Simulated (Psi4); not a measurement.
# CH2NO (SMILES N[C]=O): UHF-D4/aug-cc-pCVDZ (density fitting)

Aim: the vertical electron affinity of CH2NO at UHF-D4/aug-cc-pCVDZ (density fitting), from 2 runs. The job is set up through a Python script.

Program for the calculation: Psi4 1.11.

1 further run of the same task is left out (set aside as unsound or not needed).

**1. The molecule**

The species is CH2NO (5 atoms), meant as a doublet with charge 0. As SMILES, `N[C]=O`. The coordinates come from a GFN2-xTB relaxation.

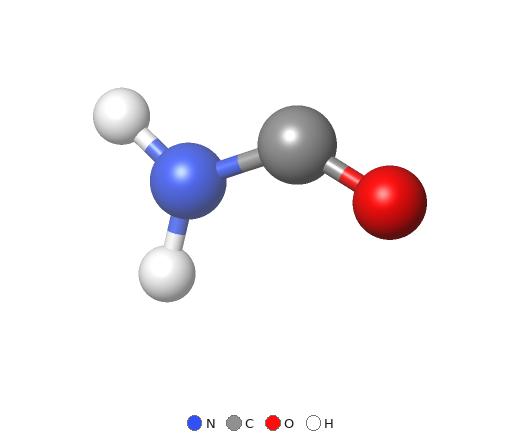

Viewed from a chosen angle; nitrogen blue, carbon grey, oxygen red, hydrogen white.

**2. A single-point energy at UHF-D4/aug-cc-pCVDZ (density fitting)**

run.py

```python
import psi4

psi4.set_memory(1600000000)
psi4.set_num_threads(1)
psi4.core.set_output_file('ch2no.out', False)

geom = psi4.geometry("""
0 2
N     -0.63269920     0.55017486    -0.47186461
C      1.50486450    -0.60374860     0.09762325
O      2.10133766    -1.98462817     1.79661932
H     -0.74128287     1.65152615    -2.01624329
H     -2.23220119     0.38667576     0.59386533
units bohr
no_reorient
no_com
""")

options = {'reference': 'uhf', 'scf_type': 'mem_df'}
psi4.set_options(options)

result = psi4.energy('hf-d4/aug-cc-pCVDZ', molecule=geom)
print(f'hf-d4/aug-cc-pCVDZ energy: {result:.10f} Eh')
```

Launch:

```sh
python run.py
```

ch2no.out:

```text
[...]
  Running in c1 symmetry.
[...]
  Nuclear repulsion =   64.457527929621492
[...]
  Multiplicity = 2
[...]
  Nalpha       = 12
  Nbeta        = 11
[...]
    Number of basis functions: 99
[...]
   @DF-UHF iter   1:  -168.23730762381220   -7.30484e-01   4.95344e-03 ADIIS/DIIS
[...]
   @DF-UHF iter  12:  -168.34569950423420   -5.67069e-08   6.33798e-07 DIIS
[...]
   @S^2 Observed:                7.624199536E-01
[...]
    Orbital Energies [Eh]
    ---------------------
    Alpha Occupied:
       1A    -20.582502     2A    -15.628723     3A    -11.370957
       4A     -1.429908     5A     -1.258993     6A     -0.852824
       7A     -0.759382     8A     -0.694491     9A     -0.601282
      10A     -0.596872    11A     -0.449914    12A     -0.383234
    Alpha Virtual:
      13A      0.025500    14A      0.048394    15A      0.098301
      16A      0.099806    17A      0.120307    18A      0.133166
      19A      0.154355    20A      0.158775    21A      0.193337
      22A      0.198283    23A      0.237835    24A      0.271838
      25A      0.275116    26A      0.281547    27A      0.325465
[...]
  @DF-UHF Final Energy:  -168.34569950423420
   => Energetics <=
    Nuclear Repulsion Energy =             64.4575279296214916
    One-Electron Energy =                -357.0773866655388247
    Two-Electron Energy =                 124.2818427518494104
    Total Energy =                       -168.3456995042342044
  UHF NO Occupations:
  HONO-2 :   10  A 1.9992622
  HONO-1 :   11  A 1.9954813
[...]
 Multipole Moments:
 ------------------------------------------------------------------------------------
     Multipole            Electronic (a.u.)      Nuclear  (a.u.)        Total (a.u.)
 ------------------------------------------------------------------------------------
 L = 1.  Multiply by 2.5417464519 to convert [e a0] to [Debye]
 Dipole X            :        -19.5719770           18.4375098           -1.1344672
 Dipole Y            :         14.5613168          -13.6100910            0.9512258
 Dipole Z            :        -11.0285580           10.2332638           -0.7952941
 Magnitude           :                                                    1.6805770
[...]
```

The script printed:

```text
hf-d4/aug-cc-pCVDZ energy: -168.3456995042 Eh
```

Wall time 4.5 s (1 thread of Intel Xeon Platinum 8259CL at 2.50GHz (Skylake/Cascade Lake), shared host); peak memory 0.22 GiB.

**3. The singlet anion**

ch2no.sdf

```

     RDKit          3D

  5  4  0  0  0  0  0  0  0  0999 V2000
   -0.3348    0.2911   -0.2497 N   0  0  0  0  0  0  0  0  0  0  0  0
    0.7963   -0.3195    0.0517 C   0  0  0  0  0  0  0  0  0  0  0  0
    1.1120   -1.0502    0.9507 O   0  0  0  0  0  0  0  0  0  0  0  0
   -0.3923    0.8740   -1.0670 H   0  0  0  0  0  0  0  0  0  0  0  0
   -1.1812    0.2046    0.3143 H   0  0  0  0  0  0  0  0  0  0  0  0
  2  1  1  0
  3  2  2  0
  4  1  1  0
  5  1  1  0
M  CHG  1   2  -1
M  END
$$$$
```

run.py

```python
import psi4
from rdkit import Chem

psi4.set_memory(1600000000)
psi4.set_num_threads(1)
psi4.core.set_output_file('output.dat', False)

rd = Chem.SDMolSupplier('ch2no.sdf', removeHs=False, sanitize=False)[0]
xyz = rd.GetConformer().GetPositions()
atoms = '\n'.join(f'{a.GetSymbol()} {x:.4f} {y:.4f} {z:.4f}' for a, (x, y, z) in zip(rd.GetAtoms(), xyz))
mol = psi4.geometry('-1 1\n' + atoms + '\nno_reorient\nno_com')

options = {'reference': 'uhf', 'scf_type': 'mem_df'}
psi4.set_options(options)

e = psi4.energy('hf-d4/aug-cc-pCVDZ')
print(f'hf-d4/aug-cc-pCVDZ energy: {e:.10f} Eh')
for k, v in sorted(psi4.core.scalar_variables().items()):
    print(f'{k:45s} {v:18.10f}')
```

Launch:

```sh
python run.py
```

output.dat:

```text
[...]
  Running in c1 symmetry.
[...]
  Nuclear repulsion =   64.458965142489376
[...]
  Multiplicity = 1
[...]
  Nalpha       = 12
  Nbeta        = 12
[...]
    Number of basis functions: 99
[...]
   @DF-UHF iter   1:  -168.10586545500286   -5.96473e-01   6.09824e-03 ADIIS/DIIS
[...]
   @DF-UHF iter  10:  -168.30613773632030   -9.59166e-08   7.29176e-07 DIIS
[...]
   @S^2 Observed:                8.881784197E-14
[...]
    Orbital Energies [Eh]
    ---------------------
    Alpha Occupied:
       1A    -20.322080     2A    -15.393220     3A    -11.088152
       4A     -1.165368     5A     -1.013846     6A     -0.595248
       7A     -0.515196     8A     -0.431227     9A     -0.351430
      10A     -0.307289    11A     -0.217979    12A     -0.023596
    Alpha Virtual:
      13A      0.151262    14A      0.165726    15A      0.235314
      16A      0.248294    17A      0.260640    18A      0.295195
      19A      0.310829    20A      0.324988    21A      0.350664
      22A      0.411347    23A      0.414501    24A      0.434963
      25A      0.441430    26A      0.475753    27A      0.501486
[...]
  @DF-UHF Final Energy:  -168.30613773632030
   => Energetics <=
    Nuclear Repulsion Energy =             64.4589651424893759
    One-Electron Energy =                -362.6608800853821890
    Two-Electron Energy =                 129.9058868287918926
    Total Energy =                       -168.3061377363202951
  UHF NO Occupations:
  HONO-2 :   10  A 2.0000000
  HONO-1 :   11  A 2.0000000
[...]
 Multipole Moments:
 ------------------------------------------------------------------------------------
     Multipole            Electronic (a.u.)      Nuclear  (a.u.)        Total (a.u.)
 ------------------------------------------------------------------------------------
 L = 1.  Multiply by 2.5417464519 to convert [e a0] to [Debye]
 Dipole X            :        -20.5004511           18.4374909           -2.0629602
 Dipole Y            :         14.7397944          -13.6103745            1.1294199
 Dipole Z            :        -10.8061268           10.2332449           -0.5728818
 Magnitude           :                                                    2.4206585
[...]
```

The script printed:

```text
hf-d4/aug-cc-pCVDZ energy: -168.3061377363 Eh
CURRENT ENERGY                                   -168.3061377363
CURRENT REFERENCE ENERGY                         -168.3061377363
DD SOLVATION ENERGY                                 0.0000000000
DISPERSION CORRECTION ENERGY                       -0.0101096222
HF KINETIC ENERGY                                 168.2714557964
HF POTENTIAL ENERGY                              -336.5775935327
HF TOTAL ENERGY                                  -168.2960281141
HF VIRIAL RATIO                                     2.0002061071
HF-D4(BJ,EEQ)ATM DISPERSION CORRECTION ENERGY      -0.0101096222
NUCLEAR REPULSION ENERGY                           64.4589651425
ONE-ELECTRON ENERGY                              -362.6608800854
PCM POLARIZATION ENERGY                             0.0000000000
PE ENERGY                                           0.0000000000
SCF ITERATION ENERGY                             -168.3061377363
SCF ITERATIONS                                     10.0000000000
SCF TOTAL ENERGY                                 -168.3061377363
TWO-ELECTRON ENERGY                               129.9058868288
```

It took 4.8 s on 1 thread of Intel Xeon Platinum 8259CL at 2.50GHz (Skylake/Cascade Lake), shared host; peak memory 0.26 GiB.

**4. Outcome**

Level: UHF-D4/aug-cc-pCVDZ (density fitting).

```
                                                            quantity          value
                                         doublet CH2NO: total energy  -168.34570 Eh
                                        doublet CH2NO: dipole moment         4.27 D
                   doublet CH2NO: HOMO energy (highest over α and β)      -10.43 eV
                    doublet CH2NO: LUMO energy (lowest over α and β)        0.56 eV
                                    doublet CH2NO: dispersion energy  -20.17 kJ/mol
                                                 doublet CH2NO: ⟨S²⟩          0.762
                                         singlet anion: total energy  -168.30614 Eh
                                          singlet anion: HOMO energy       -0.64 eV
                                          singlet anion: LUMO energy        4.12 eV
singlet anion: HOMO–LUMO gap (to an unbound level, set by the basis)        4.76 eV
                                    singlet anion: dispersion energy  -26.54 kJ/mol
                   vertical electron affinity (to the singlet anion)      -1.077 eV
```

In words: The anion lies 1.08 eV (25 kcal/mol) above the neutral: the electron isn't bound at this level, and such a value depends on the basis. Hartree–Fock misses the correlation that binds many anions.
